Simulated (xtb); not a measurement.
## Calculation of the molecule and its ions of C$_{2}$H$_{2}$AlNO

System: C$_{2}$H$_{2}$AlNO.
Method: GFN1-xTB, GBSA solvent ether (xtb 6.7.1).

The geometry was optimised with GFN2-xTB.

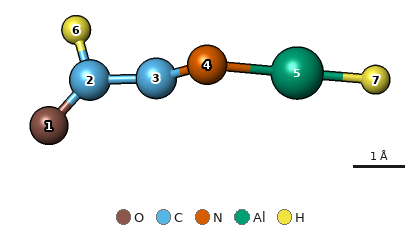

**Figure 1.** The input geometry (ball-and-stick view, seen at a tilt; atoms are numbered from 1 in the order of the input). Sticks mark near contacts. Bond lengths as drawn: Al–H 1.58 Å, Al–N 1.86 Å, C–C 1.37 Å, C–H 1.12 Å, C–N 1.22 Å and C–O 1.23 Å.

### Input file (mol.coord)
```
$coord
     -1.257593838677     -3.110753762791      4.041765132611  o
      0.186308098627     -1.673824914887      2.941490993809  c
      0.071148188592     -0.678751829443      0.555787350514  c
      0.580788427142     -0.304113625236     -1.654493016632  n
     -0.336125585787      2.280049055667     -3.863620650842  al
      1.908358824215     -0.901134799789      3.887563480841  h
     -1.037232875285      4.260047397266     -5.994834876934  h
$end
```

### File input.inp
```
$scc
   maxiterations=50
$end
```

Run as:
```bash
xtb mol.coord --gbsa ether --vea --norestart --wbo --etemp 3000 --input input.inp --chrg 0 --gfn 2 | tee xtb.out
```

### What the program printed
```
* xtb version 6.7.1
   ID    Z sym.   atoms
    1    8 o      1
    2    6 c      2, 3
    3    7 n      4
    4   13 al     5
    5    1 h      6, 7

           -------------------------------------------------
          |                Calculation Setup                |
           -------------------------------------------------

          program call               : xtb mol.coord --gbsa ether --vea --norestart --wbo --etemp 3000 --input input.inp --chrg 0 --gfn 2
          coordinate file            : mol.coord
          omp threads                :                     1

           -------------------------------------------------
          |                 G F N 1 - x T B                 |
           -------------------------------------------------

      * Hamiltonian:
        H0-scaling (s, p, d)           1.850000    2.250000    2.000000
        zeta-weighting                 0.000000
      * Dispersion:
        s8                             2.400000
        a1                             0.630000
        a2                             5.000000
        s9                             0.000000
      * Repulsion:
        kExp                           1.500000
        rExp                           1.000000
      * Coulomb:
        alpha                          2.000000
        third order                    atomic
        anisotropic                    false
      * Halogen bond correction:
        rad-scale                      1.300000
        damping                        0.440000

      * Solvation model:               GBSA
        Solvent                        ether
        Parameter file                 internal GFN1-xTB/GBSA
        Dielectric constant                7.3000E+00
        Reference state                gsolv [1 M gas/solution]
        Free energy shift                  3.4615E-03 Eh       2.1722E+00 kcal/mol
        Temperature                        2.9815E+02 K
        Density                            7.1300E-01 kg/L
        Solvent mass                       7.4120E+01 g/mol
        Interaction kernel             Still
        Born radius scaling (c1)           1.5964E+00
        Born radii integrator          GBOBC
        Born offset                        2.2998E-02 a0       4.3459E-02 AA
        H-bond correction              true
        Ion screening                  false
        Surface tension                    1.0000E-05 Eh       1.5569E+01 dyn/cm
        Grid points                               230 per atom

          ...................................................
          :                      SETUP                      :
          :.................................................:
          :  # basis functions                  30          :
          :  # atomic orbitals                  29          :
          :  # shells                           15          :
          :  # electrons                        24          :
          :  # halogen bonds                     0          :
          :  max. iterations                    50          :
          :  Hamiltonian                  GFN1-xTB          :
          :  restarted?                      false          :
          :  GBSA solvation                   true          :
          :  PC potential                    false          :
          :  electronic temp.         3000.0000000     K    :
          :  accuracy                    1.0000000          :
          :  -> integral cutoff          0.2500000E+02      :
          :  -> integral neglect         0.1000000E-07      :
          :  -> SCF convergence          0.1000000E-05 Eh   :
          :  -> wf. convergence          0.2000000E-04 e    :
          :  Broyden damping             0.4000000          :
          :  net charge                          0          :
          :  unpaired electrons                  0          :
          ...................................................

 iter      E             dE          RMSdq      gap      omega  full diag
   1    -14.4355365 -0.144355E+02  0.788E+00    1.62       0.0  T
   2    -14.5093723 -0.738358E-01  0.535E+00    1.50       1.0  T
   3    -14.4865288  0.228435E-01  0.219E+00    1.73       1.0  T
   4    -14.5215175 -0.349887E-01  0.129E+00    1.48       1.0  T
   5    -14.5330972 -0.115797E-01  0.751E-02    1.43       1.0  T
   6    -14.5331290 -0.317157E-04  0.335E-02    1.44       1.1  T
   7    -14.5331317 -0.275095E-05  0.948E-03    1.43       4.0  T
   8    -14.5331320 -0.258864E-06  0.374E-03    1.43      10.1  T
   9    -14.5331320 -0.136659E-07  0.145E-03    1.43      26.1  T
  10    -14.5331320  0.169154E-07  0.208E-03    1.43      18.2  T
  11    -14.5331320 -0.359335E-07  0.629E-05    1.43     601.1  T
  12    -14.5331320 -0.383711E-10  0.282E-06    1.43   13419.7  T

   *** convergence criteria satisfied after 12 iterations ***

         #    Occupation            Energy/Eh            Energy/eV
      -------------------------------------------------------------
         1        2.0000           -0.7830792             -21.3087
       ...           ...                  ...                  ...
         6        2.0000           -0.5649011             -15.3717
         7        2.0000           -0.5528632             -15.0442
         8        2.0000           -0.5314178             -14.4606
         9        2.0000           -0.5110987             -13.9077
        10        2.0000           -0.5093751             -13.8608
        11        1.9999           -0.4366407             -11.8816
        12        1.8812           -0.3701556             -10.0724 (HOMO)
        13        0.1160           -0.3174300              -8.6377 (LUMO)
        14        0.0029           -0.2817444              -7.6667
        15        0.0000           -0.1926419              -5.2421
        16                         -0.1591505              -4.3307
        17                         -0.1534910              -4.1767
       ...                                ...                  ...
        29                          1.0384650              28.2581
      -------------------------------------------------------------
                  HL-Gap            0.0527256 Eh            1.4347 eV
             Fermi-level           -0.3439114 Eh           -9.3583 eV

 SCC (total)                   0 d,  0 h,  0 min,  0.004 sec
 SCC setup                      ...        0 min,  0.000 sec (  4.228%)
 Dispersion                     ...        0 min,  0.000 sec (  0.621%)
 classical contributions        ...        0 min,  0.000 sec (  0.235%)
 integral evaluation            ...        0 min,  0.001 sec ( 25.895%)
 iterations                     ...        0 min,  0.001 sec ( 26.603%)
 molecular gradient             ...        0 min,  0.002 sec ( 40.773%)
 printout                       ...        0 min,  0.000 sec (  1.515%)

         :::::::::::::::::::::::::::::::::::::::::::::::::::::
         ::                     SUMMARY                     ::
         :::::::::::::::::::::::::::::::::::::::::::::::::::::
         :: total energy             -14.381677309906 Eh    ::
         :: total w/o Gsasa/hb       -14.376147463067 Eh    ::
         :: gradient norm              0.063983030744 Eh/a0 ::
         :: HOMO-LUMO gap              1.434737545384 eV    ::
         ::.................................................::
         :: SCC energy               -14.533131995945 Eh    ::
         :: -> electrostatic           0.085730676037 Eh    ::
         :: -> Gsolv                  -0.017224850019 Eh    ::
         ::    -> Gelec               -0.011695003181 Eh    ::
         ::    -> Gsasa               -0.008893738925 Eh    ::
         ::    -> Ghb                 -0.000097653722 Eh    ::
         ::    -> Gshift               0.003461545808 Eh    ::
         :: repulsion energy           0.153529945334 Eh    ::
         :: dispersion energy         -0.002075259295 Eh    ::
         :: halogen bond corr.         0.000000000000 Eh    ::
         :: add. restraining           0.000000000000 Eh    ::
         :: total charge              -0.000000000000 e     ::
         :::::::::::::::::::::::::::::::::::::::::::::::::::::

           -------------------------------------------------
          |        vertical delta SCC EA calculation        |
           -------------------------------------------------

 iter      E             dE          RMSdq      gap      omega  full diag
   1    -14.7997438 -0.147997E+02  0.146E+00    0.97       0.0  T
   2    -14.8055284 -0.578460E-02  0.904E-01    1.18       1.0  T
   3    -14.8059506 -0.422182E-03  0.464E-01    1.06       1.0  T
   4    -14.8061628 -0.212190E-03  0.150E-01    1.12       1.0  T
   5    -14.8062175 -0.547332E-04  0.460E-02    1.10       1.0  T
   6    -14.8062211 -0.353089E-05  0.679E-03    1.10       5.6  T
   7    -14.8062215 -0.384624E-06  0.181E-03    1.10      20.8  T
   8    -14.8062215 -0.979411E-08  0.123E-03    1.10      30.8  T
   9    -14.8062215 -0.125800E-08  0.362E-04    1.10     104.4  T
  10    -14.8062215 -0.421050E-09  0.342E-05    1.10    1105.9  T
  11    -14.8062215 -0.677680E-11  0.807E-06    1.10    4681.2  T
     SCC iter.                  ...        0 min,  0.001 sec
     gradient                   ...        0 min,  0.002 sec
------------------------------------------------------------------------
empirical EA shift (eV):    4.8455
delta SCC EA (eV):    2.5856
------------------------------------------------------------------------
           -------------------------------------------------
          |                Property Printout                |
           -------------------------------------------------

    * Orbital Energies and Occupations

         #    Occupation            Energy/Eh            Energy/eV
      -------------------------------------------------------------
         1        2.0000           -0.6849927             -18.6396
         2        2.0000           -0.6770854             -18.4244
         3        2.0000           -0.5727080             -15.5842
         4        2.0000           -0.5214514             -14.1894
         5        2.0000           -0.4860836             -13.2270
         6        2.0000           -0.4753154             -12.9340
         7        2.0000           -0.4646959             -12.6450
         8        2.0000           -0.4416172             -12.0170
         9        2.0000           -0.4174306             -11.3589
        10        2.0000           -0.4132897             -11.2462
        11        2.0000           -0.3533262              -9.6145
        12        1.9465           -0.2818864              -7.6705
        13        0.9460           -0.2270272              -6.1777 (HOMO)
        14        0.1076           -0.1866336              -5.0786 (LUMO)
        15        0.0000           -0.1001852              -2.7262
        16        0.0000           -0.0730858              -1.9888
        17        0.0000           -0.0676144              -1.8399
        18                         -0.0485648              -1.3215
        19                         -0.0226339              -0.6159
        20                         -0.0201266              -0.5477
        21                          0.0169669               0.4617
        22                          0.0366024               0.9960
        23                          0.0501833               1.3656
        24                          0.2861223               7.7858
       ...                                ...                  ...
        29                          1.1314567              30.7885
      -------------------------------------------------------------
                  HL-Gap            0.0403936 Eh            1.0992 eV
             Fermi-level           -0.2306707 Eh           -6.2769 eV

  Mulliken/CM5 charges         n(s)   n(p)   n(d)
     1o    -0.71376 -0.76233   1.739  4.975  0.000
     2c     0.23091  0.22534   0.955  2.814  0.000
     3c     0.05042  0.15282   1.083  2.867  0.000
     4n    -0.40752 -0.55756   1.566  3.842  0.000
     5al    0.16649  0.13184   1.740  0.658  0.435
     6h    -0.04547  0.01671   1.045  0.000  0.000
     7h    -0.28108 -0.20682   1.281  0.000  0.000

Wiberg/Mayer (AO) data.
largest (>0.10) Wiberg bond orders for each atom

 ---------------------------------------------------------------------------
     #   Z sym  total        # sym  WBO       # sym  WBO       # sym  WBO
 ---------------------------------------------------------------------------
     1   8 o    1.666 --     2 c    1.397     3 c    0.131
     2   6 c    3.840 --     1 o    1.397     3 c    1.376     6 h    0.899
                             4 n    0.110
     3   6 c    3.732 --     4 n    2.015     2 c    1.376     5 al   0.155
                             1 o    0.131
     4   7 n    3.081 --     3 c    2.015     5 al   0.833     2 c    0.110
     5  13 al   1.858 --     4 n    0.833     7 h    0.762     3 c    0.155
     6   1 h    1.010 --     2 c    0.899
     7   1 h    0.838 --     5 al   0.762
 ---------------------------------------------------------------------------

Topologies differ in total number of bonds
Writing topology from bond orders to xtbtopo.mol

 dipole moment from electron density (au)
     X       Y       Z
   1.1314   1.1509  -0.6095  total (Debye):    4.385

           -------------------------------------------------
          | TOTAL ENERGY              -14.654766778628 Eh   |
          | GRADIENT NORM               0.150041145760 Eh/α |
          | HOMO-LUMO GAP               1.099166595967 eV   |
           -------------------------------------------------

------------------------------------------------------------------------
------------------------------------------------------------------------
 total:
 *  cpu-time:     0 d,  0 h,  0 min,  0.012 sec
 * ratio c/w:     1.000 speedup
 SCF:
 *  cpu-time:     0 d,  0 h,  0 min,  0.008 sec
 * ratio c/w:     1.000 speedup
```

### Standard error
```
normal termination of xtb
```

### Summary

- outcome: converged
- electrons treated: 24
- total energy: −14.381677 hartree
- dispersion energy: −0.002075 hartree
- solvation energy: −0.017225 hartree
- basis functions: 30
- hardware: 1 thread of Intel Xeon (Granite Rapids), 128 GiB of memory available, shared host
- peak memory: 0.07 GiB

Settings noted for this run: method = gfn2-xtb; task = vea; x = {"etemp": 3000, "max_iter": 50}; geo = {"prev": 1}; partner = base; sm = GBSA; solvent = ether. These settings are looser than, or depart from, a standard set-up, so the numbers are not reference values for this system.
